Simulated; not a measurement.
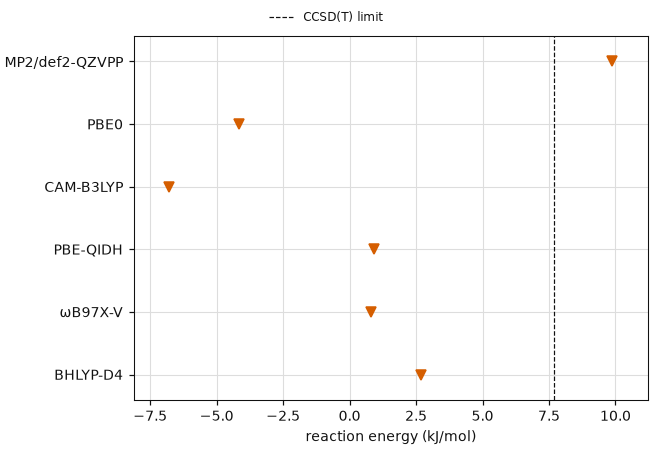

Electronic reaction energy of C₃H₈Cl₂InN (CC(C)[NH][In]([Cl])[Cl]) + NH₃ (N) → InNH₂Cl₂ ([NH2][In]([Cl])[Cl]) + C₃H₉N (CC(C)N) (SMILES in brackets) at several levels (functionals in def2-TZVPP unless a basis is named), isolated molecules at PBE0-D4 triple-zeta geometries, minima by their frequencies, no zero-point or thermal terms. The line is frozen-core CCSD(T) at the basis limit (MP2 extrapolated from triple and quadruple zeta, plus CCSD(T) less MP2 in a smaller set). PBE-QIDH holds a correlation term that converges slowly with the basis, so part of the distance to the limit is basis error. No dispersion term is added to PBE0, CAM-B3LYP and PBE-QIDH. The distance of MP2/def2-QZVPP to the limit includes basis error. Core potentials past Kr.

**Which level comes closest to the line (CCSD(T) limit), and which misses most?**

Closest MP2/def2-QZVPP (9.9 kJ/mol), against 7.7 kJ/mol; farthest CAM-B3LYP (−6.8 kJ/mol).

**What do zero-point energy and temperature add?**

Zero-point change 4.1 kJ/mol; at 298.15 K and 1 bar the CCSD(T) limit plus thermal terms gives an enthalpy of reaction of 8.3 and a free energy of 4.7 kJ/mol (harmonic PBE0-D4 modes, ideal gas).

Note: outer-core shells are correlated without core-valence functions, which makes the correlated values less sure; spin-orbit coupling is left out, and with In it can shift these values; one conformer of each flexible molecule.
